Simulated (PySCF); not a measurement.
# C$_{3}$H$_{7}$FSi: geometry relaxation

The run: geometry relaxation of C$_{3}$H$_{7}$FSi. Method and program: PBE0-D3(BJ)/def2-SVP geometry optimisation, gas phase (PySCF 2.14.0).

It belongs to a series of runs on one base structure; here: constitutional isomer.

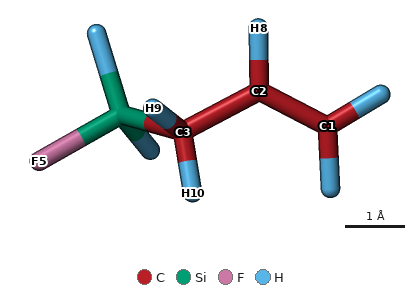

**Figure 1.** The starting structure (stick view, seen at a tilt; atoms are numbered from 1 in the order of the input).

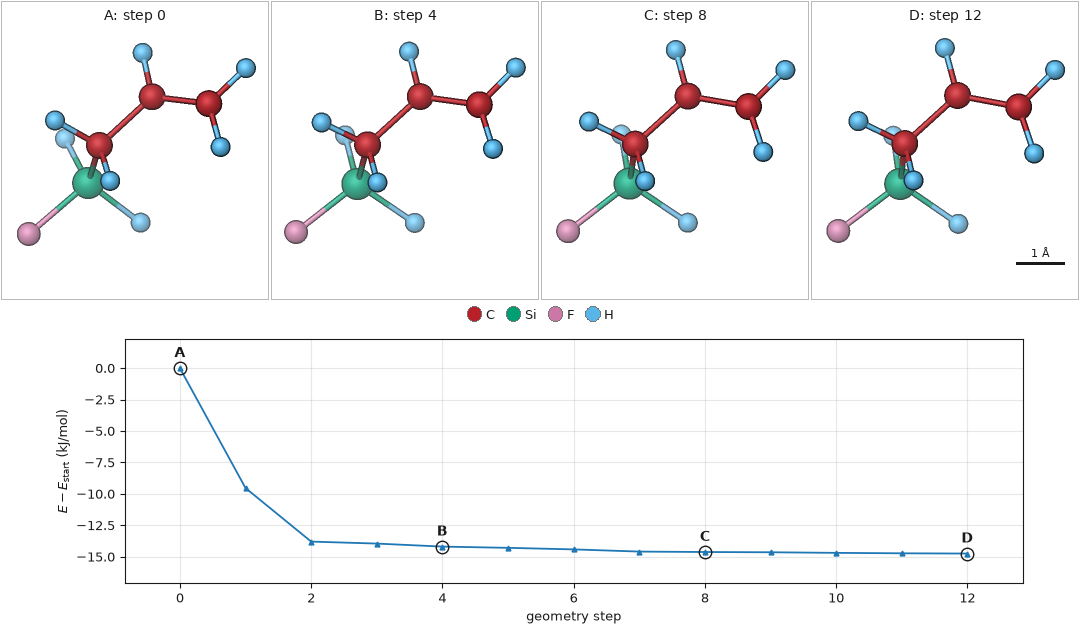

**Figure 2.** Frames of the relaxation (ball-and-stick view, seen at a tilt) above the curves, on which the letters mark them (steps are counted from 0).

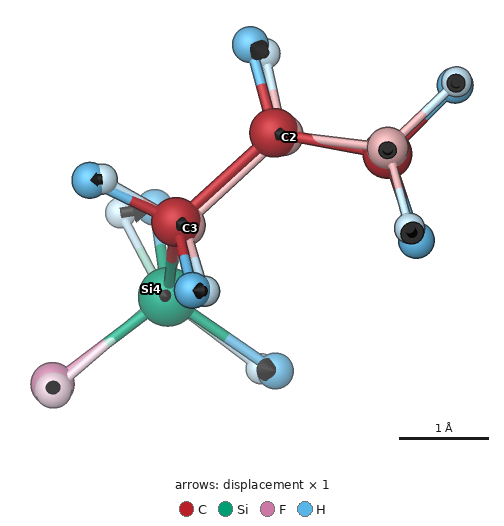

**Figure 3.** Start (faint) and end (solid) with the displacements as black arrows, at true length (ball-and-stick view, seen at a tilt). The two geometries are laid on each other by the best rigid fit. The largest moves after the best rigid fit, 0.39 Å, are those of H6 and H12. By element the largest moves are H 0.39 Å, C 0.23 Å, F 0.15 Å, Si 0.11 Å. Among the contacts that change: Si4–H11 1.440 → 1.489 Å, C3–H10 1.078 → 1.102 Å, Si4–H12 1.467 → 1.490 Å, C1–H6 1.073 → 1.095 Å. Among the angles that change: C3–Si4–H11 114.4° → 109.9°, F5–Si4–H11 103.4° → 107.8°, C2–C3–H9 107.5° → 111.9°. Over 12 geometry steps the energy falls by 14.7 kJ/mol. The largest force component goes from 1.5 to 0.023 eV/Å. (Atoms are counted from 1 in the order of the input.)

The input that produced these results follows, with the program's output.

### Input file
```
{"job": {"xc": "PBE0", "basis": "def2-SVP", "d3": "d3bj", "grid": 1, "shake": 0.01, "kind": "geom"}, "charge": 0, "multiplicity": 1}
C      2.024980    -0.007990    -0.551710
C      1.062240    -0.025210     0.372030
C     -0.267960    -0.704400     0.215990
Si    -1.649060     0.540210     0.057190
F     -3.035060    -0.343320    -0.083450
H      1.872870    -0.469800    -1.508740
H      2.946610     0.532820    -0.408510
H      1.238620     0.487610     1.315060
H     -0.429700    -1.331730     1.115360
H     -0.230850    -1.354750    -0.642350
H     -1.619290     1.311270    -1.158520
H     -1.873700     1.337020     1.268630
```

The first line tells a small driver script what to run in PySCF; the rest is the geometry in Å.

Launched with:
```bash
OMP_NUM_THREADS=1 python <driver script> task.json out
```

### What the program printed
```
step   0  E = -507.28124654  max force = 0.028471
step   1  E = -507.28487707  max force = 0.016480
step   2  E = -507.28649924  max force = 0.003046
step   3  E = -507.28655963  max force = 0.002288
step   4  E = -507.28665119  max force = 0.001190
step   5  E = -507.28668868  max force = 0.000838
step   6  E = -507.28673552  max force = 0.000542
step   7  E = -507.28680191  max force = 0.000726
step   8  E = -507.28681483  max force = 0.000854
step   9  E = -507.28682258  max force = 0.000601
step  10  E = -507.28684072  max force = 0.000557
step  11  E = -507.28685422  max force = 0.000467
step  12  E = -507.28686175  max force = 0.000447
optimisation converged
```

### Trajectory as extended XYZ (Å, eV, eV/Å), 9 of the 13 frames kept, from step=0 to step=12
```
12
Properties=species:S:1:pos:R:3:forces:R:3 step=0 energy=-13803.82582
C     2.0250   -0.0080   -0.5517   -0.4668   0.3351   0.4067
C     1.0622   -0.0252    0.3720   -0.0032  -0.1985  -0.2577
C    -0.2680   -0.7044    0.2160    0.8022   0.5934   0.9931
Si   -1.6491    0.5402    0.0572   -1.2830  -1.4641   0.3224
F    -3.0351   -0.3433   -0.0834    0.2996   0.1563   0.0621
H     1.8729   -0.4698   -1.5087   -0.0299  -0.4459  -0.7004
H     2.9466    0.5328   -0.4085    0.4871   0.2049   0.1572
H     1.2386    0.4876    1.3151    0.0420   0.1657   0.3199
H    -0.4297   -1.3317    1.1154   -0.2808   0.0733  -0.1806
H    -0.2308   -1.3547   -0.6423   -0.2178  -0.4982  -0.7084
H    -1.6193    1.3113   -1.1585    0.3659   0.6817  -0.7417
H    -1.8737    1.3370    1.2686    0.2848   0.3963   0.3274
12
Properties=species:S:1:pos:R:3:forces:R:3 step=2 energy=-13803.96875
C     2.2226    0.3792   -0.3737   -0.0342  -0.0021  -0.0053
C     1.3954    0.1151    0.6421    0.0442   0.0904   0.0313
C     0.1901   -0.7641    0.5938   -0.0093  -0.1199  -0.0586
Si   -1.3969    0.2429    0.5350    0.1566   0.1438   0.0266
F    -2.6668   -0.7674    0.6074   -0.1406  -0.1222  -0.0208
H     2.0976   -0.0773   -1.3614   -0.0413  -0.0174   0.0217
H     3.0667    1.0626   -0.2529    0.0028  -0.0007   0.0215
H     1.5837    0.6096    1.6039    0.0126   0.0098   0.0017
H     0.1414   -1.4190    1.4820   -0.0169   0.0297  -0.0079
H     0.2143   -1.4236   -0.2911   -0.0323   0.0314   0.0085
H    -1.4890    1.0178   -0.7342    0.0071  -0.0316  -0.0116
H    -1.4992    1.1629    1.7053    0.0514  -0.0112  -0.0071
12
Properties=species:S:1:pos:R:3:forces:R:3 step=3 energy=-13803.97040
C     2.2022    0.3800   -0.3694    0.0250   0.0546   0.0349
C     1.3972    0.1207    0.6642   -0.0097  -0.0209  -0.1176
C     0.1979   -0.7678    0.5974   -0.0386  -0.0495   0.1125
Si   -1.3811    0.2456    0.5294    0.0022   0.0280   0.0044
F    -2.6596   -0.7624    0.5797   -0.0399  -0.0197  -0.0013
H     2.0403   -0.0894   -1.3453    0.0229   0.0094  -0.0067
H     3.0505    1.0622   -0.2761    0.0066   0.0026  -0.0013
H     1.5906    0.6152    1.6252   -0.0032  -0.0225  -0.0132
H     0.1401   -1.4271    1.4811   -0.0234   0.0073  -0.0005
H     0.2266   -1.4183   -0.2927    0.0120   0.0223  -0.0004
H    -1.4610    1.0198   -0.7404    0.0168  -0.0085  -0.0077
H    -1.4839    1.1602    1.7031    0.0294  -0.0031  -0.0031
12
Properties=species:S:1:pos:R:3:forces:R:3 step=4 energy=-13803.97289
C     2.2036    0.3890   -0.3688   -0.0547  -0.0316  -0.0356
C     1.3915    0.1104    0.6538   -0.0173   0.0141   0.0612
C     0.1909   -0.7797    0.5992    0.0422  -0.0141   0.0060
Si   -1.3773    0.2464    0.5289   -0.0609  -0.0165  -0.0227
F    -2.6700   -0.7476    0.5920    0.0438   0.0529   0.0087
H     2.0520   -0.0694   -1.3514    0.0357   0.0106  -0.0244
H     3.0469    1.0752   -0.2585   -0.0098  -0.0028   0.0012
H     1.5825    0.6011    1.6168   -0.0007  -0.0168   0.0184
H     0.1314   -1.4313    1.4880    0.0081   0.0073   0.0015
H     0.2108   -1.4338   -0.2877    0.0183  -0.0047  -0.0143
H    -1.4493    1.0053   -0.7504    0.0006   0.0010  -0.0020
H    -1.4531    1.1732    1.6942   -0.0053   0.0008   0.0019
12
Properties=species:S:1:pos:R:3:forces:R:3 step=6 energy=-13803.97518
C     2.1854    0.3922   -0.3654    0.0106   0.0279   0.0107
C     1.3871    0.0953    0.6637   -0.0009   0.0037  -0.0041
C     0.1898   -0.7964    0.6063   -0.0173  -0.0155  -0.0102
Si   -1.3650    0.2528    0.5179   -0.0045  -0.0168  -0.0070
F    -2.6778   -0.7113    0.5888    0.0094   0.0148   0.0006
H     2.0393   -0.0502   -1.3564   -0.0159  -0.0064   0.0102
H     3.0218    1.0859   -0.2498    0.0057  -0.0035  -0.0015
H     1.5829    0.5743    1.6317    0.0125  -0.0059   0.0003
H     0.1242   -1.4431    1.4977   -0.0067   0.0007  -0.0024
H     0.2151   -1.4508   -0.2806    0.0052  -0.0054   0.0062
H    -1.4167    0.9970   -0.7710    0.0040   0.0006  -0.0009
H    -1.4264    1.1931    1.6730   -0.0020   0.0061  -0.0020
12
Properties=species:S:1:pos:R:3:forces:R:3 step=8 energy=-13803.97734
C     2.1405    0.4116   -0.3350   -0.0153  -0.0056   0.0030
C     1.3796    0.0512    0.7027    0.0260   0.0025   0.0043
C     0.1815   -0.8398    0.6264   -0.0234   0.0439  -0.0142
Si   -1.3252    0.2718    0.4714    0.0340   0.0025   0.0057
F    -2.6932   -0.6085    0.5449   -0.0269  -0.0311  -0.0055
H     1.9565    0.0164   -1.3397    0.0138   0.0094  -0.0050
H     2.9765    1.1050   -0.2161   -0.0016  -0.0062   0.0066
H     1.6003    0.4811    1.6880    0.0047  -0.0098   0.0027
H     0.0830   -1.4739    1.5223   -0.0101  -0.0010   0.0002
H     0.2224   -1.4991   -0.2558   -0.0051  -0.0116   0.0124
H    -1.3045    0.9677   -0.8447    0.0044   0.0050  -0.0021
H    -1.3576    1.2551    1.5916   -0.0004   0.0019  -0.0083
12
Properties=species:S:1:pos:R:3:forces:R:3 step=9 energy=-13803.97755
C     2.1275    0.4191   -0.3076   -0.0101  -0.0098  -0.0063
C     1.3783    0.0264    0.7271    0.0148  -0.0064   0.0045
C     0.1713   -0.8525    0.6348    0.0084   0.0309  -0.0048
Si   -1.3104    0.2835    0.4371    0.0172   0.0164   0.0007
F    -2.6987   -0.5660    0.5029   -0.0173  -0.0262  -0.0069
H     1.9281    0.0626   -1.3238    0.0104   0.0053  -0.0018
H     2.9707    1.1010   -0.1751   -0.0012  -0.0021   0.0093
H     1.6158    0.4197    1.7234   -0.0027  -0.0050   0.0050
H     0.0479   -1.4787    1.5327   -0.0101   0.0036   0.0036
H     0.2203   -1.5200   -0.2406   -0.0065  -0.0066   0.0016
H    -1.2499    0.9536   -0.8913   -0.0019   0.0032  -0.0015
H    -1.3412    1.2899    1.5365   -0.0010  -0.0032  -0.0032
12
Properties=species:S:1:pos:R:3:forces:R:3 step=10 energy=-13803.97805
C     2.1332    0.4187   -0.2889   -0.0005  -0.0081  -0.0080
C     1.3800    0.0175    0.7396   -0.0019  -0.0100  -0.0004
C     0.1646   -0.8490    0.6352    0.0286   0.0038   0.0072
Si   -1.3110    0.2893    0.4172   -0.0047   0.0174  -0.0055
F    -2.6993   -0.5623    0.4727    0.0037  -0.0068  -0.0078
H     1.9329    0.0814   -1.3114    0.0019   0.0014   0.0020
H     2.9834    1.0894   -0.1441    0.0005  -0.0002   0.0082
H     1.6228    0.3920    1.7418   -0.0084   0.0016   0.0050
H     0.0259   -1.4719    1.5332   -0.0087   0.0052   0.0050
H     0.2176   -1.5224   -0.2356   -0.0046   0.0008  -0.0071
H    -1.2363    0.9538   -0.9135   -0.0046   0.0003  -0.0005
H    -1.3541    1.3021    1.5100   -0.0013  -0.0054   0.0018
12
Properties=species:S:1:pos:R:3:forces:R:3 step=12 energy=-13803.97862
C     2.1540    0.4091   -0.2568    0.0088  -0.0021   0.0033
C     1.3802    0.0115    0.7576   -0.0106   0.0005  -0.0018
C     0.1559   -0.8381    0.6306    0.0104  -0.0230   0.0028
Si   -1.3167    0.2987    0.3873   -0.0120   0.0004  -0.0035
F    -2.6964   -0.5690    0.4135    0.0077   0.0124  -0.0006
H     1.9656    0.0830   -1.2852   -0.0024  -0.0025   0.0031
H     3.0111    1.0663   -0.0925    0.0017  -0.0003   0.0014
H     1.6134    0.3746    1.7663   -0.0054   0.0073  -0.0005
H    -0.0085   -1.4577    1.5268    0.0019   0.0011  -0.0002
H     0.2164   -1.5154   -0.2369   -0.0012   0.0070  -0.0052
H    -1.2262    0.9705   -0.9387    0.0022   0.0003  -0.0008
H    -1.3890    1.3051    1.4843   -0.0012  -0.0012   0.0018
```

### Key numbers

| quantity | value |
| --- | --- |
| outcome | converged |
| total energy | −507.286862 hartree |
| dipole moment | 1.52 D |
| point group | C1 |
| hardware | 1 CPU thread, shared host |
| wall time | 54 s |
| peak memory | 0.46 GiB |

Hardware used: one thread of Arm Neoverse V1. The machine was shared with other jobs.
